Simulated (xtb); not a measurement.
# Run report: C$_{3}$H$_{8}$AsGa, geometry relaxation (part 1 of 2)

The run: geometry relaxation of C$_{3}$H$_{8}$AsGa. Method and program: GFN2-xTB, ALPB solvent thf (xtb 6.7.1).

The geometry was optimised with GFN2-xTB.

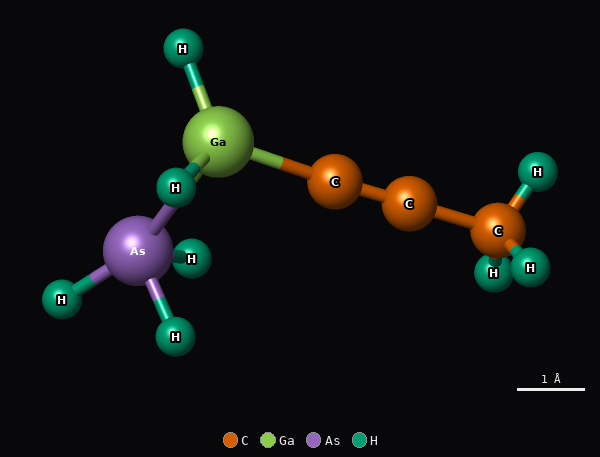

The structure as given in the input (ball-and-stick view, seen at a tilt). Sticks mark near contacts.

### Results in brief

```tsv
quantity	value
outcome	converged
electrons treated	28
total energy	−13.979032 hartree
dispersion energy	−0.008253 hartree
solvation energy	−0.015774 hartree
basis functions	40
HOMO	−10.87 eV
LUMO	−5.99 eV
dipole moment	3.58 D
hardware	1 thread of Intel Xeon @ 2.70GHz, 189 GiB of memory available, shared host
peak memory	0.07 GiB
```

### Input file (mol.coord)
```
$coord
     -3.059976821823     -1.631022618165      4.302679618638  c
     -1.319671341871     -0.195548859376      2.750156223690  c
      0.134794164470      0.994147119643      1.435039121780  c
      2.493928258452      3.041551992108     -0.522471478937  ga
      2.064676969244     -0.302809714210     -4.493145114739  as
     -4.779627595232     -0.543579719749      4.623706292689  h
     -2.191515386729     -2.059140071698      6.120709534095  h
     -3.552930778693     -3.398540154311      3.366150248535  h
      1.468789630365      5.389668982784     -1.984968321307  h
      5.372774831230      2.882569333243      0.070543476232  h
      1.685427833292     -2.950410501117     -3.609754843260  h
     -0.705718221241     -0.018689391373     -4.893237929845  h
      2.389067355797     -1.208215295041     -7.165406827572  h
$end
```

### File detailed.inp
```
$chrg 0
$spin 0
$gbsa
   gbsagrid=extreme
$end
```

Command:
```bash
xtb mol.coord -I detailed.inp --gfn 2 --alpb thf --opt > run.log 2> xtb.err
```

### What the program printed
```
* xtb version 6.7.1
   ID    Z sym.   atoms
    1    6 c      1-3
    2   31 ga     4
    3   33 as     5
    4    1 h      6-13

           -------------------------------------------------
          |                Calculation Setup                |
           -------------------------------------------------

          program call               : xtb mol.coord -I detailed.inp --gfn 2 --alpb thf --opt
          coordinate file            : mol.coord
          omp threads                :                     1

           -------------------------------------------------
          |                 G F N 2 - x T B                 |
           -------------------------------------------------

      * Hamiltonian:
        H0-scaling (s, p, d)           1.850000    2.230000    2.230000
        zeta-weighting                 0.500000
      * Dispersion:
        s8                             2.700000
        a1                             0.520000
        a2                             5.000000
        s9                             5.000000
      * Repulsion:
        kExp                           1.500000    1.000000
        rExp                           1.000000
      * Coulomb:
        alpha                          2.000000
        third order                    shell-resolved
        anisotropic                    true
        a3                             3.000000
        a5                             4.000000
        cn-shift                       1.200000
        cn-exp                         4.000000
        max-rad                        5.000000

      * Solvation model:               ALPB
        Solvent                        thf
        Parameter file                 internal GFN2-xTB/ALPB
        Dielectric constant                7.6000E+00
        Reference state                gsolv [1 M gas/solution]
        Free energy shift                  5.3248E-03 Eh       3.3414E+00 kcal/mol
        Temperature                        2.9815E+02 K
        Density                            8.8300E-01 kg/L
        Solvent mass                       7.2106E+01 g/mol
        Interaction kernel             P16
        Born radius scaling (c1)           1.7311E+00
        Born radii integrator          GBOBC
        Born offset                        0.0000E+00 a0       0.0000E+00 AA
        H-bond correction              true
        Ion screening                  false
        Surface tension                    1.0000E-05 Eh       1.5569E+01 dyn/cm
        Grid points                              5810 per atom

          ...................................................
          :                      SETUP                      :
          :.................................................:
          :  # basis functions                  40          :
          :  # atomic orbitals                  38          :
          :  # shells                           20          :
          :  # electrons                        28          :
          :  max. iterations                   250          :
          :  Hamiltonian                  GFN2-xTB          :
          :  restarted?                      false          :
          :  GBSA solvation                   true          :
          :  PC potential                    false          :
          :  electronic temp.          300.0000000     K    :
          :  accuracy                    1.0000000          :
          :  -> integral cutoff          0.2500000E+02      :
          :  -> integral neglect         0.1000000E-07      :
          :  -> SCF convergence          0.1000000E-05 Eh   :
          :  -> wf. convergence          0.1000000E-03 e    :
          :  Broyden damping             0.4000000          :
          :  net charge                          0          :
          :  unpaired electrons                  0          :
          ...................................................

 iter      E             dE          RMSdq      gap      omega  full diag
   1    -14.1363721 -0.141364E+02  0.110E+01    4.37       0.0  T
   2    -14.1566382 -0.202661E-01  0.587E+00    4.88       1.0  T
   3    -14.0085755  0.148063E+00  0.427E+00    5.21       1.0  T
   4    -14.1848653 -0.176290E+00  0.194E+00    4.91       1.0  T
   5    -14.1884648 -0.359943E-02  0.381E-01    4.93       1.0  T
   6    -14.1887873 -0.322497E-03  0.114E-01    4.90       1.0  T
   7    -14.1887920 -0.479657E-05  0.635E-02    4.91       1.0  T
   8    -14.1887934 -0.140100E-05  0.101E-02    4.91       2.8  T
   9    -14.1887934  0.972157E-07  0.127E-02    4.91       2.2  T
  10    -14.1887936 -0.267855E-06  0.363E-03    4.91       7.6  T
  11    -14.1887936 -0.143136E-07  0.795E-04    4.91      34.9  T
  12    -14.1887936 -0.101390E-08  0.512E-04    4.91      54.2  T

   *** convergence criteria satisfied after 12 iterations ***

         #    Occupation            Energy/Eh            Energy/eV
      -------------------------------------------------------------
         1        2.0000           -0.6330176             -17.2253
       ...           ...                  ...                  ...
         8        2.0000           -0.4715478             -12.8315
         9        2.0000           -0.4707393             -12.8095
        10        2.0000           -0.4369194             -11.8892
        11        2.0000           -0.4164398             -11.3319
        12        2.0000           -0.4112910             -11.1918
        13        2.0000           -0.4003912             -10.8952
        14        2.0000           -0.3989519             -10.8560 (HOMO)
        15                         -0.2184522              -5.9444 (LUMO)
        16                         -0.2016983              -5.4885
        17                         -0.1829705              -4.9789
        18                         -0.1811147              -4.9284
        19                         -0.1196926              -3.2570
       ...                                ...                  ...
        38                          1.3496417              36.7256
      -------------------------------------------------------------
                  HL-Gap            0.1804997 Eh            4.9116 eV
             Fermi-level           -0.3087021 Eh           -8.4002 eV

 SCC (total)                   0 d,  0 h,  0 min,  0.020 sec
 SCC setup                      ...        0 min,  0.004 sec ( 20.609%)
 Dispersion                     ...        0 min,  0.000 sec (  0.891%)
 classical contributions        ...        0 min,  0.000 sec (  0.118%)
 integral evaluation            ...        0 min,  0.002 sec ( 12.603%)
 iterations                     ...        0 min,  0.008 sec ( 39.442%)
 molecular gradient             ...        0 min,  0.005 sec ( 24.953%)
 printout                       ...        0 min,  0.000 sec (  1.144%)

         :::::::::::::::::::::::::::::::::::::::::::::::::::::
         ::                     SUMMARY                     ::
         :::::::::::::::::::::::::::::::::::::::::::::::::::::
         :: total energy             -13.978963666622 Eh    ::
         :: total w/o Gsasa/hb       -13.965323599155 Eh    ::
         :: gradient norm              0.004684432934 Eh/a0 ::
         :: HOMO-LUMO gap              4.911647796368 eV    ::
         ::.................................................::
         :: SCC energy               -14.188777620971 Eh    ::
         :: -> isotropic ES            0.019713934344 Eh    ::
         :: -> anisotropic ES          0.003554471917 Eh    ::
         :: -> anisotropic XC          0.007924480329 Eh    ::
         :: -> dispersion             -0.008265783439 Eh    ::
         :: -> Gsolv                  -0.015585742531 Eh    ::
         ::    -> Gelec               -0.001945675063 Eh    ::
         ::    -> Gsasa               -0.017488237738 Eh    ::
         ::    -> Ghb                 -0.001476645174 Eh    ::
         ::    -> Gshift               0.005324815444 Eh    ::
         :: repulsion energy           0.209813954349 Eh    ::
         :: add. restraining           0.000000000000 Eh    ::
         :: total charge              -0.000000000000 e     ::
         :::::::::::::::::::::::::::::::::::::::::::::::::::::

      -----------------------------------------------------------
     |                   =====================                   |
     |                        A N C O P T                        |
     |                   =====================                   |
     |               Approximate Normal Coordinate               |
     |                Rational Function Optimizer                |
      -----------------------------------------------------------
      -----------------------------------------------------------
     |                   =====================                   |
     |                        A N C O P T                        |
     |                   =====================                   |
     |               Approximate Normal Coordinate               |
     |                Rational Function Optimizer                |
      -----------------------------------------------------------

          ...................................................
          :                      SETUP                      :
          :.................................................:
          :   optimization level            normal          :
          :   max. optcycles                   200          :
          :   ANC micro-cycles                  20          :
          :   degrees of freedom                33          :
          :.................................................:
          :   RF solver                   davidson          :
          :   write xtbopt.log                true          :
          :   linear?                        false          :
          :   energy convergence         0.5000000E-05 Eh   :
          :   grad. convergence          0.1000000E-02 Eh/α :
          :   maxmium RF displ.          1.0000000          :
          :   Hlow (freq-cutoff)         0.1000000E-01      :
          :   Hmax (freq-cutoff)         5.0000000          :
          :   S6 in model hess.         20.0000000          :
          ...................................................

generating ANC from exact Hessian ...
Using Lindh-Hessian (1995)
 Shifting diagonal of input Hessian by    1.0610434218914805E-002
 Lowest  eigenvalues of input Hessian
    0.010000    0.010408    0.000000    0.000000    0.000000    0.000000
    0.000000    0.000000    0.010759    0.010854    0.011125    0.011320
    0.011532    0.012119    0.014195    0.018099    0.020363    0.022834
 Highest eigenvalues
    0.457040    0.496518    1.039506    1.110741    1.166802    2.337844

........................................................................
.............................. CYCLE    1 ..............................
........................................................................

 iter      E             dE          RMSdq      gap      omega  full diag
   1    -14.1887936 -0.141888E+02  0.204E-04    4.91       0.0  T
   2    -14.1887936 -0.743121E-10  0.894E-05    4.91     310.3  T
   3    -14.1887936  0.244960E-11  0.553E-05    4.91     501.9  T
     SCC iter.                  ...        0 min,  0.003 sec
     gradient                   ...        0 min,  0.005 sec
 * total energy  :   -13.9789637 Eh     change       -0.6093508E-09 Eh
   gradient norm :     0.0046828 Eh/α   predicted     0.0000000E+00 (-100.00%)
   displ. norm   :     0.0721500 α      lambda       -0.1176238E-03
   maximum displ.:     0.0508139 α      in ANC's #7, #11, #15, ...

........................................................................
.............................. CYCLE    2 ..............................
........................................................................

 iter      E             dE          RMSdq      gap      omega  full diag
   1    -14.1882717 -0.141883E+02  0.268E-01    4.88       0.0  T
   2    -14.1882739 -0.223061E-05  0.159E-01    4.88       1.0  T
   3    -14.1882648  0.912178E-05  0.429E-02    4.87       1.0  T
   4    -14.1882608  0.396547E-05  0.359E-02    4.87       1.0  T
   5    -14.1882748 -0.140237E-04  0.101E-02    4.87       2.8  T
   6    -14.1882750 -0.192497E-06  0.194E-03    4.87      14.3  T
   7    -14.1882750 -0.101593E-08  0.104E-03    4.87      26.7  T
   8    -14.1882750 -0.187272E-09  0.521E-04    4.87      53.3  T
   9    -14.1882750 -0.299369E-10  0.775E-05    4.87     357.7  T
     SCC iter.                  ...        0 min,  0.006 sec
     gradient                   ...        0 min,  0.005 sec
 * total energy  :   -13.9790146 Eh     change       -0.5095835E-04 Eh
   gradient norm :     0.0015639 Eh/α   predicted    -0.5911665E-04 (  16.01%)
   displ. norm   :     0.0451345 α      lambda       -0.2628500E-04
   maximum displ.:     0.0373865 α      in ANC's #10, #3, #7, ...

........................................................................
.............................. CYCLE    3 ..............................
........................................................................

 iter      E             dE          RMSdq      gap      omega  full diag
   1    -14.1880706 -0.141881E+02  0.155E-01    4.86       0.0  T
   2    -14.1880729 -0.223743E-05  0.883E-02    4.87       1.0  T
   3    -14.1880728  0.486813E-07  0.304E-02    4.88       1.0  T
   4    -14.1880724  0.423377E-06  0.158E-02    4.88       1.8  T
   5    -14.1880713  0.110043E-05  0.127E-02    4.88       2.2  T
   6    -14.1880732 -0.191841E-05  0.226E-03    4.88      12.3  T
   7    -14.1880732 -0.196166E-08  0.134E-03    4.88      20.7  T
   8    -14.1880732 -0.116331E-08  0.553E-04    4.88      50.1  T
   9    -14.1880732 -0.124505E-10  0.146E-04    4.88     189.8  T
     SCC iter.                  ...        0 min,  0.006 sec
     gradient                   ...        0 min,  0.005 sec
 * total energy  :   -13.9790298 Eh     change       -0.1513921E-04 Eh
   gradient norm :     0.0010149 Eh/α   predicted    -0.1315560E-04 ( -13.10%)
   displ. norm   :     0.0269185 α      lambda       -0.7855473E-05
   maximum displ.:     0.0123796 α      in ANC's #9, #3, #15, ...

........................................................................
.............................. CYCLE    4 ..............................
........................................................................

 iter      E             dE          RMSdq      gap      omega  full diag
   1    -14.1880846 -0.141881E+02  0.793E-02    4.88       0.0  T
   2    -14.1880848 -0.159061E-06  0.482E-02    4.88       1.0  T
   3    -14.1880842  0.593829E-06  0.106E-02    4.88       2.6  T
   4    -14.1880841  0.678085E-07  0.806E-03    4.88       3.4  T
   5    -14.1880848 -0.695947E-06  0.349E-03    4.88       8.0  T
   6    -14.1880848 -0.382361E-07  0.939E-04    4.88      29.5  T
   7    -14.1880848 -0.379158E-09  0.491E-04    4.88      56.4  T
     SCC iter.                  ...        0 min,  0.005 sec
     gradient                   ...        0 min,  0.005 sec
 * total energy  :   -13.9790319 Eh     change       -0.2181336E-05 Eh
   gradient norm :     0.0007712 Eh/α   predicted    -0.3930941E-05 (  80.21%)
   displ. norm   :     0.0190222 α      lambda       -0.5541516E-05
   maximum displ.:     0.0103305 α      in ANC's #3, #16, #9, ...

   *** GEOMETRY OPTIMIZATION CONVERGED AFTER 4 ITERATIONS ***

------------------------------------------------------------------------
 total energy gain   :        -0.0000683 Eh       -0.0428 kcal/mol
 total RMSD          :         0.0244385 a0        0.0129 Å
 total power (kW/mol):        -0.0448170 (step)   -2.6260 (real)
------------------------------------------------------------------------
```

The xtb run behind this (13 atoms in its input) took 0.16 s (wall time) on one thread of Intel Xeon at 2.7 GHz. The machine was shared with other jobs.
